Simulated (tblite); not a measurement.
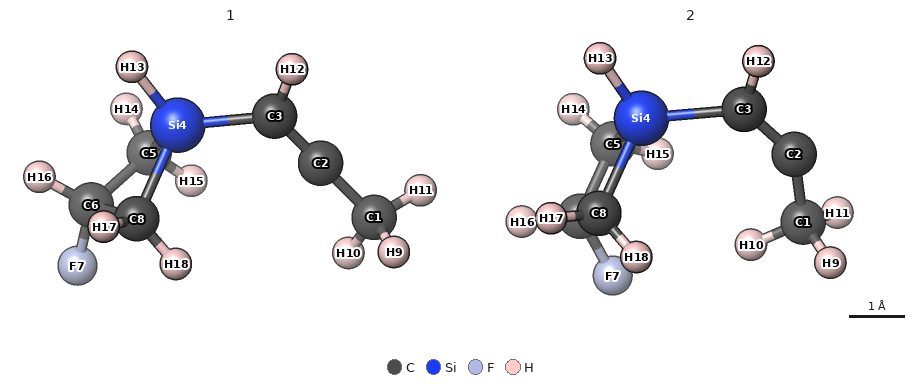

Two geometries of C$_{6}$H$_{10}$FSi (multiplicity 2), drawn at one scale. One is the start of a relaxation, the other its converged end. The picture is a ball-and-stick view, seen at a tilt.

Computed with GFN2-xTB geometry optimisation, gas phase (tblite). 

Q: Which one is relaxed?

A: Structure 2 is the relaxed one. The atom that moves furthest after the best rigid fit is F7 (1.39 Å). Largest moves by element: F 1.39 Å, H 1.11 Å, C 0.58 Å, Si 0.18 Å. Among the contacts that change: C3–Si4 1.809 → 1.914 Å, C6–C8 1.580 → 1.535 Å, Si4–C5 1.874 → 1.917 Å, Si4–C8 1.884 → 1.918 Å. Among the angles between lasting bonds that change: C1–C2–C3 178.9° → 141.3°, C5–C6–C8 94.6° → 101.3°, C2–C3–Si4 121.1° → 126.0°. After 106 geometry steps the energy has fallen by 56.7 kJ/mol. Cost: 0.7 s on 1 thread of Arm Neoverse V2, on a shared host.
